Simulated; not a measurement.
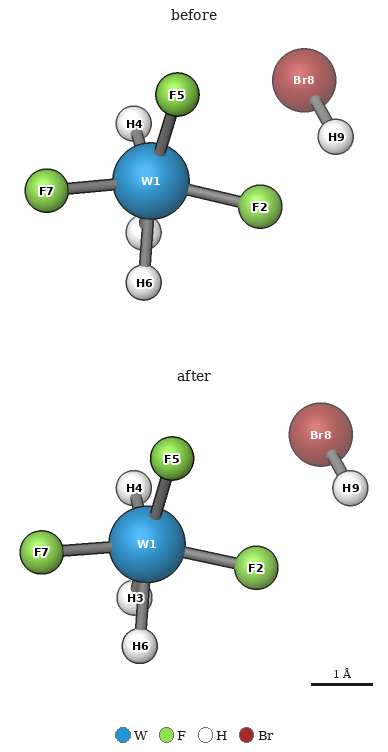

The structure of WH4BrF3 before (top) and after (bottom) a relaxation, at one scale.

Style: ball-and-stick. Shown from a free direction.

The run prepares an end point of a later path (reaction) calculation, from a guessed geometry.

All numbers below come from RKS r2SCAN/def2-SVP. (no spin polarisation; force threshold 0.03 eV/Å; at most 50 steps)

Describe what moved and what it gained.

H9 moves most after the best rigid fit: 0.32 Å. By element the largest moves are H 0.32 Å, Br 0.31 Å, F 0.12 Å, W 0.09 Å. Some distances before and after: Br8–H9 1.498 → 1.425 Å, W1–F2 1.853 → 1.844 Å. Among the angles between lasting bonds that change: F2–W1–H4 109.2° → 103.2°, F2–W1–F7 151.8° → 156.7°, H3–W1–F7 100.0° → 96.4°. Over 6 geometry steps the energy falls by 2.20 kcal/mol. Largest force component: 1.3 eV/Å at the start, 0.02 eV/Å at the end. Cost: 25 s on 4 threads of Arm Neoverse V2 (shared host), peak memory 0.22 GiB.
